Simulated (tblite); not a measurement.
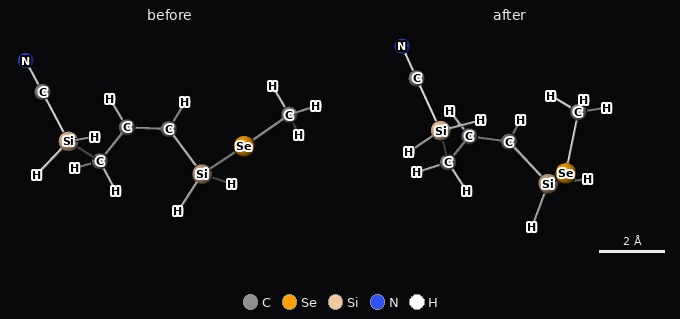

The structure of C5H11NSeSi2 before (left) and after (right) a relaxation, at one scale.

The picture is a ball-and-stick view, seen face on.

Computed with GFN2-xTB geometry optimisation, gas phase (tblite). 

Describe what moved and what it gained.

Over 257 geometry steps the energy falls by 0.501 eV. The largest move after the best rigid fit is that of an H atom, 2.46 Å. By element the largest moves are H 2.46 Å, C 1.71 Å, N 1.24 Å, Si 1.08 Å, Se 1.04 Å. Some distances before and after: C–Si 1.809 → 1.871 Å, C–Si 1.871 → 1.916 Å, C–H 1.122 → 1.093 Å, C–Si 1.852 → 1.880 Å. Among the angles between lasting bonds that change: Se–Si–H 112.6° → 103.4°, C–Se–Si 105.4° → 96.8°, C–Si–H 112.7° → 106.1°. Groups turn about C–Si by about 45°, Se–Si by about 30°, C–Se by about 20°. The run took 7.5 s on 1 thread of Intel(R) Xeon(R) Processor @ 2.50GHz, on a shared host.
